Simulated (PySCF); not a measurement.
**C3H4F3OP (SMILES O=P1(C(F)(F)F)CC1): density, localisation and related maps**

```yaml
atoms:
  - { symbol: O, position_ang: [0.1951, 2.2388, -0.4721] }
  - { symbol: P, position_ang: [0.0721, 0.8136, -0.1735] }
  - { symbol: C, position_ang: [1.6912, -0.0885, 0.1334] }
  - { symbol: F, position_ang: [2.3425, 0.4519, 1.1616] }
  - { symbol: F, position_ang: [2.4817, -0.0146, -0.9358] }
  - { symbol: F, position_ang: [1.5055, -1.3809, 0.4091] }
  - { symbol: C, position_ang: [-1.1358, -0.3625, -0.8058] }
  - { symbol: C, position_ang: [-1.2396, -0.0337, 0.7230] }
  - { symbol: H, position_ang: [-0.8679, -1.3788, -1.0529] }
  - { symbol: H, position_ang: [-1.9215, 0.0401, -1.4303] }
  - { symbol: H, position_ang: [-2.0887, 0.5661, 1.0207] }
  - { symbol: H, position_ang: [-1.0334, -0.8522, 1.3965] }
```

Geometry: GFN2-xTB.

These are results of PySCF 2.14.0, PBE0/def2-SVPD, SCF density, gas phase, not measurements.

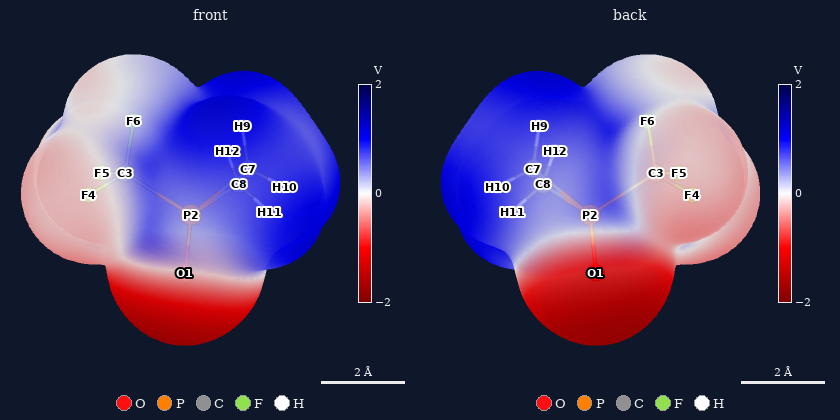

Figure 1. The molecular electrostatic potential painted on the density surface at 0.001 e/bohr³, seen from the front and from behind; red is negative and blue positive.

Which sites attract a positive test charge, and which a negative one?

A positive charge is drawn to the negative regions and a negative charge to the positive ones. The most negative region (about −1.7 V) lies over O1, the most positive (about +1.2 V) over H9, H10, H11 and H12. O1 is a likely acceptor of a hydrogen bond.

How polar is the molecule by this calculation?

Its dipole moment is 4.11 D.

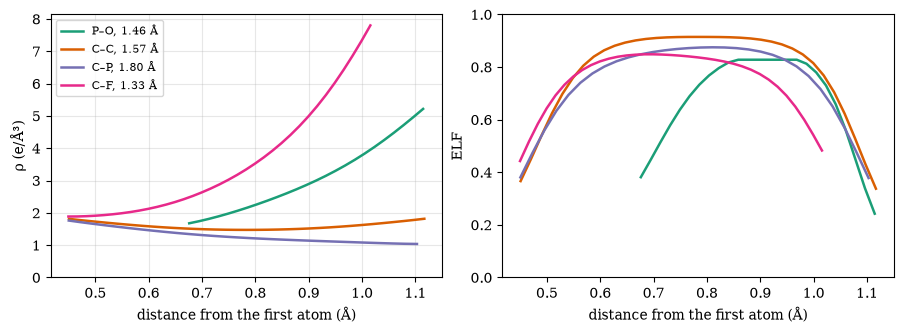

Figure 2. Electron density and electron localisation function along straight lines between neighbouring atoms. The curves leave out the atomic cores.

What can be read from the curves?

P–O (1.46 Å): ρ at the midpoint is about 1.9 e/Å³; the ELF peaks at about 0.85 between the atoms, as expected for a polar covalent bond.
C–C (1.57 Å): ρ at the midpoint is about 1.5 e/Å³; the ELF peaks at about 0.90 between the atoms; localised, covalent bonding.
C–P (1.80 Å): ρ is about 1.1 e/Å³ halfway; the ELF peaks at about 0.90 between the atoms (localised, covalent bonding).
C–F (1.33 Å): the density is about 2.4 e/Å³ at the midpoint; the ELF peaks at about 0.85 between the atoms: a shared but strongly polarised pair.

Time and hardware: the TDDFT PBE0/def2-SVPD run behind this (12 atoms in its input) needed 35 s of wall time on one thread of Intel Xeon Platinum 8488C, with a peak memory of 0.84 GiB. The host was shared with other jobs.
